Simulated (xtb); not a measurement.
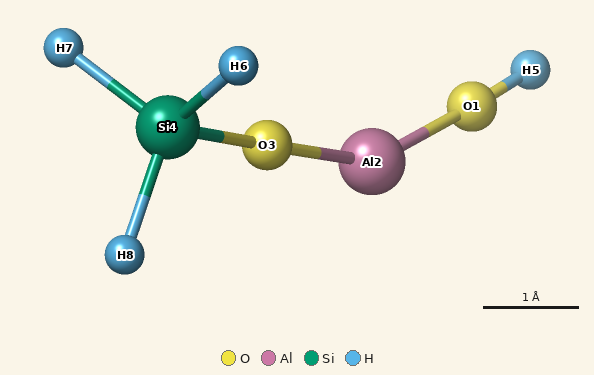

The starting structure (ball-and-stick view, seen at a tilt; atoms are numbered from 1 in the order of the input). Sticks mark near contacts. Bond lengths as drawn: Al–O 1.66 to 1.70 Å, H–O 0.95 Å, H–Si 1.46 Å and O–Si 1.64 Å.

Run report: AlSiH4O2, geometry relaxation (part 1 of 3)

- system: AlSiH4O2, multiplicity 2, SMILES [OH][Al][O][SiH3]
- method: GFN2-xTB (xtb 6.7.1)

The geometry comes from this level: GFN2-xTB.

**Input (start.xyz)**
```
8
start
O      1.211380     2.156920    -1.842350
Al     1.007450     0.782990    -0.939750
O      0.122050    -0.252090     0.073040
Si    -0.740030    -1.227570     1.064730
H      1.284230     2.976340    -2.318290
H     -1.039020    -0.447620     2.266920
H     -1.954440    -1.605070     0.339640
H      0.108380    -2.383900     1.356060
```

**File .CHRG**
```
0
```

**File .UHF**
```
1
```

Machine: 1 thread of Intel Xeon @ 2.50GHz (Skylake/Cascade Lake), 160 GiB of memory available, shared host.

Command:
```bash
xtb start.xyz --ohess tight > xtb.out
```

**Output**
```
* xtb version 6.7.1
   ID    Z sym.   atoms
    1    8 O      1, 3
    2   13 Al     2
    3   14 Si     4
    4    1 H      5-8

           -------------------------------------------------
          |                Calculation Setup                |
           -------------------------------------------------

          program call               : xtb start.xyz --ohess tight
          coordinate file            : start.xyz
          omp threads                :                     1

           -------------------------------------------------
          |                 G F N 2 - x T B                 |
           -------------------------------------------------

      * Hamiltonian:
        H0-scaling (s, p, d)           1.850000    2.230000    2.230000
        zeta-weighting                 0.500000
      * Dispersion:
        s8                             2.700000
        a1                             0.520000
        a2                             5.000000
        s9                             5.000000
      * Repulsion:
        kExp                           1.500000    1.000000
        rExp                           1.000000
      * Coulomb:
        alpha                          2.000000
        third order                    shell-resolved
        anisotropic                    true
        a3                             3.000000
        a5                             4.000000
        cn-shift                       1.200000
        cn-exp                         4.000000
        max-rad                        5.000000

          ...................................................
          :                      SETUP                      :
          :.................................................:
          :  # basis functions                  32          :
          :  # atomic orbitals                  30          :
          :  # shells                           14          :
          :  # electrons                        23          :
          :  max. iterations                   250          :
          :  Hamiltonian                  GFN2-xTB          :
          :  restarted?                      false          :
          :  GBSA solvation                  false          :
          :  PC potential                    false          :
          :  electronic temp.          300.0000000     K    :
          :  accuracy                    1.0000000          :
          :  -> integral cutoff          0.2500000E+02      :
          :  -> integral neglect         0.1000000E-07      :
          :  -> SCF convergence          0.1000000E-05 Eh   :
          :  -> wf. convergence          0.1000000E-03 e    :
          :  Broyden damping             0.4000000          :
          :  net charge                          0          :
          :  unpaired electrons                  1          :
          ...................................................

 iter      E             dE          RMSdq      gap      omega  full diag
   1    -13.1193790 -0.131194E+02  0.117E+01    3.11       0.0  T
   2    -13.1888538 -0.694747E-01  0.491E+00    2.88       1.0  T
   3    -13.1931475 -0.429376E-02  0.364E+00    4.29       1.0  T
   4    -13.1961428 -0.299533E-02  0.155E+00    4.36       1.0  T
   5    -13.1963048 -0.161996E-03  0.633E-01    4.24       1.0  T
   6    -13.1967944 -0.489573E-03  0.201E-01    4.11       1.0  T
   7    -13.1968064 -0.120033E-04  0.114E-01    4.10       1.0  T
   8    -13.1968080 -0.158063E-05  0.462E-02    4.09       1.0  T
   9    -13.1968091 -0.111871E-05  0.137E-02    4.09       2.6  T
  10    -13.1968093 -0.141673E-06  0.515E-03    4.09       6.9  T
  11    -13.1968093 -0.582685E-07  0.134E-03    4.09      26.4  T
  12    -13.1968093 -0.243591E-08  0.587E-04    4.09      60.3  T
  13    -13.1968093 -0.238197E-09  0.184E-04    4.09     192.6  T

   *** convergence criteria satisfied after 13 iterations ***

         #    Occupation            Energy/Eh            Energy/eV
      -------------------------------------------------------------
         1        2.0000           -0.7354571             -20.0128
       ...           ...                  ...                  ...
         6        2.0000           -0.4736389             -12.8884
         7        2.0000           -0.4709269             -12.8146
         8        2.0000           -0.4630874             -12.6012
         9        2.0000           -0.4608533             -12.5405
        10        2.0000           -0.4084897             -11.1156
        11        2.0000           -0.4083631             -11.1121
        12        1.0000           -0.3159664              -8.5979 (HOMO)
        13                         -0.1656503              -4.5076 (LUMO)
        14                         -0.1607618              -4.3746
        15                         -0.1588873              -4.3235
        16                         -0.1442706              -3.9258
        17                         -0.1286396              -3.5005
       ...                                ...                  ...
        30                          1.1545178              31.4160
      -------------------------------------------------------------
                  HL-Gap            0.1503161 Eh            4.0903 eV
             Fermi-level           -0.3014866 Eh           -8.2039 eV

 SCC (total)                   0 d,  0 h,  0 min,  0.007 sec
 SCC setup                      ...        0 min,  0.000 sec (  1.194%)
 Dispersion                     ...        0 min,  0.000 sec (  0.509%)
 classical contributions        ...        0 min,  0.000 sec (  0.201%)
 integral evaluation            ...        0 min,  0.001 sec ( 14.068%)
 iterations                     ...        0 min,  0.004 sec ( 55.550%)
 molecular gradient             ...        0 min,  0.002 sec ( 26.575%)
 printout                       ...        0 min,  0.000 sec (  1.753%)

         :::::::::::::::::::::::::::::::::::::::::::::::::::::
         ::                     SUMMARY                     ::
         :::::::::::::::::::::::::::::::::::::::::::::::::::::
         :: total energy             -13.110826166571 Eh    ::
         :: gradient norm              0.001302743303 Eh/a0 ::
         :: HOMO-LUMO gap              4.090308239340 eV    ::
         ::.................................................::
         :: SCC energy               -13.196812348899 Eh    ::
         :: -> isotropic ES            0.075720655211 Eh    ::
         :: -> anisotropic ES          0.005696608190 Eh    ::
         :: -> anisotropic XC         -0.002517206454 Eh    ::
         :: -> dispersion             -0.004136990366 Eh    ::
         :: repulsion energy           0.085986182328 Eh    ::
         :: add. restraining           0.000000000000 Eh    ::
         :: total charge               0.000000000000 e     ::
         :::::::::::::::::::::::::::::::::::::::::::::::::::::

      -----------------------------------------------------------
     |                   =====================                   |
     |                        A N C O P T                        |
     |                   =====================                   |
     |               Approximate Normal Coordinate               |
     |                Rational Function Optimizer                |
      -----------------------------------------------------------
      -----------------------------------------------------------
     |                   =====================                   |
     |                        A N C O P T                        |
     |                   =====================                   |
     |               Approximate Normal Coordinate               |
     |                Rational Function Optimizer                |
      -----------------------------------------------------------

          ...................................................
          :                      SETUP                      :
          :.................................................:
          :   optimization level             tight          :
          :   max. optcycles                   200          :
          :   ANC micro-cycles                  20          :
          :   degrees of freedom                18          :
          :.................................................:
          :   RF solver                   davidson          :
          :   write xtbopt.log                true          :
          :   linear?                        false          :
          :   energy convergence         0.1000000E-05 Eh   :
          :   grad. convergence          0.8000000E-03 Eh/α :
          :   maxmium RF displ.          1.0000000          :
          :   Hlow (freq-cutoff)         0.1000000E-01      :
          :   Hmax (freq-cutoff)         5.0000000          :
          :   S6 in model hess.         20.0000000          :
          ...................................................

generating ANC from exact Hessian ...
Using Lindh-Hessian (1995)
 Shifting diagonal of input Hessian by    1.0501814306569653E-002
 Lowest  eigenvalues of input Hessian
    0.010000    0.010100    0.010112    0.000000    0.000000    0.000000
    0.000000    0.000000    0.000000    0.031035    0.033480    0.034131
    0.042020    0.059424    0.089730    0.202686    0.237435    0.374376
 Highest eigenvalues
    0.496168    0.626929    0.665469    0.918446    1.770390    2.253350

........................................................................
.............................. CYCLE    1 ..............................
........................................................................

 iter      E             dE          RMSdq      gap      omega  full diag
   1    -13.1968093 -0.131968E+02  0.134E-05    4.09       0.0  T
   2    -13.1968093 -0.115463E-12  0.819E-06    4.09    4316.0  T
   3    -13.1968093 -0.301981E-13  0.419E-06    4.09    8432.3  T
     SCC iter.                  ...        0 min,  0.001 sec
     gradient                   ...        0 min,  0.002 sec
 * total energy  :   -13.1108262 Eh     change       -0.1791101E-10 Eh
   gradient norm :     0.0012505 Eh/α   predicted     0.0000000E+00 (-100.00%)
   displ. norm   :     0.0211655 α      lambda       -0.9425081E-05
   maximum displ.:     0.0148988 α      in ANC's #4, #2, #9, ...

........................................................................
.............................. CYCLE    2 ..............................
........................................................................

 iter      E             dE          RMSdq      gap      omega  full diag
   1    -13.1970884 -0.131971E+02  0.441E-02    4.09       0.0  T
   2    -13.1970886 -0.178374E-06  0.331E-02    4.09       1.1  T
   3    -13.1970886 -0.680582E-08  0.100E-02    4.09       3.5  T
   4    -13.1970886 -0.682312E-08  0.127E-03    4.09      27.7  T
   5    -13.1970886 -0.137726E-09  0.608E-04    4.09      58.1  T
   6    -13.1970886 -0.146709E-10  0.131E-04    4.09     269.9  T
     SCC iter.                  ...        0 min,  0.002 sec
     gradient                   ...        0 min,  0.002 sec
 * total energy  :   -13.1108366 Eh     change       -0.1040454E-04 Eh
   gradient norm :     0.0009634 Eh/α   predicted    -0.4712377E-05 ( -54.71%)
   displ. norm   :     0.0269385 α      lambda       -0.9407524E-05
   maximum displ.:     0.0170709 α      in ANC's #4, #9, #8, ...

........................................................................
.............................. CYCLE    3 ..............................
........................................................................

 iter      E             dE          RMSdq      gap      omega  full diag
   1    -13.1972961 -0.131973E+02  0.530E-02    4.09       0.0  T
   2    -13.1972964 -0.235479E-06  0.392E-02    4.09       1.0  T
   3    -13.1972964 -0.101092E-07  0.109E-02    4.09       3.2  T
   4    -13.1972964 -0.118442E-07  0.215E-03    4.09      16.5  T
   5    -13.1972964 -0.160949E-08  0.103E-03    4.09      34.3  T
   6    -13.1972964 -0.278884E-09  0.431E-04    4.09      82.0  T
   7    -13.1972964 -0.619309E-10  0.870E-05    4.09     406.5  T
     SCC iter.                  ...        0 min,  0.002 sec
     gradient                   ...        0 min,  0.002 sec
 * total energy  :   -13.1108458 Eh     change       -0.9261271E-05 Eh
   gradient norm :     0.0006748 Eh/α   predicted    -0.4703690E-05 ( -49.21%)
   displ. norm   :     0.0267148 α      lambda       -0.4717952E-05
   maximum displ.:     0.0193157 α      in ANC's #2, #9, #4, ...
```

Timing: the xtb run behind this (8 atoms in its input) needed 0.41 s (wall time) on one thread of Intel Xeon Platinum 8259CL (Skylake/Cascade Lake). The machine was shared with other jobs, which can slow a run.
